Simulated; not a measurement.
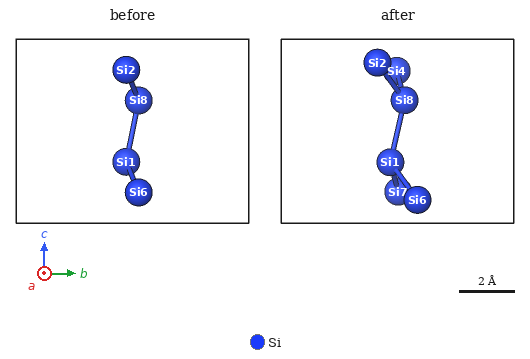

The structure of a wire of composition Si before (left) and after (right) a relaxation, at one scale.

The picture is a ball-and-stick view of the cell of the calculation, with the vacuum cut short, seen along the a axis.

Case: armchair ribbon, 5 formula units a period.

Level of theory: DFT PBE, scalar-relativistic, plane waves, PAW. Set-up: plane-wave cutoff 420 eV; k-point mesh 1 × 1 × 8; occupations gaussian; smearing width 0.05 eV; no spin polarisation; cell relaxed at fixed a, b, alpha, beta, gamma; force threshold 0.02 eV/Å; at most 45 steps.

Describe what moved and what it gained.

Answer. The largest moves relative to the centre of the atoms, 0.65 Å, are those of Si atoms. Along the periodic axis the drawn cell goes c 6.701 → 6.693 Å (−0.1 %). Near-neighbour distances that change, for instance: Si–Si 2.279 → 2.236 Å, Si–Si 2.279 → 2.319 Å, Si–Si 2.279 → 2.292 Å. Bond angles that change, for instance: Si–Si–Si 116.2° → 99.9°, Si–Si–Si 116.2° → 105.1°, Si–Si–Si 116.2° → 121.9°. After 8 accepted moves (10 points after the start) the energy has fallen by 0.928 eV per cell of the calculation. Largest force component: 0.47 eV/Å at the start, 0.0047 eV/Å at the end. The line search rejected the trial step at point 8 of the run, counted from 0. The SCF was repeated once at an unchanged geometry on a basis and grid sized afresh for the cell, which shifted the energy by less than 0.05 meV per cell of the calculation at most.

Time and hardware: the PBE cell relaxation behind this (10 atoms in its input) took 58 s of wall time on 4 threads of Arm Neoverse V1, with a peak memory of 1.5 GiB. The command was `dft run input.yaml --threads 4 --pin off --max-ram 11264MiB --backend cpu --events-out ev --progress --plain --runs-dir out`. The host was shared, so the time is rough. The program was a development build.
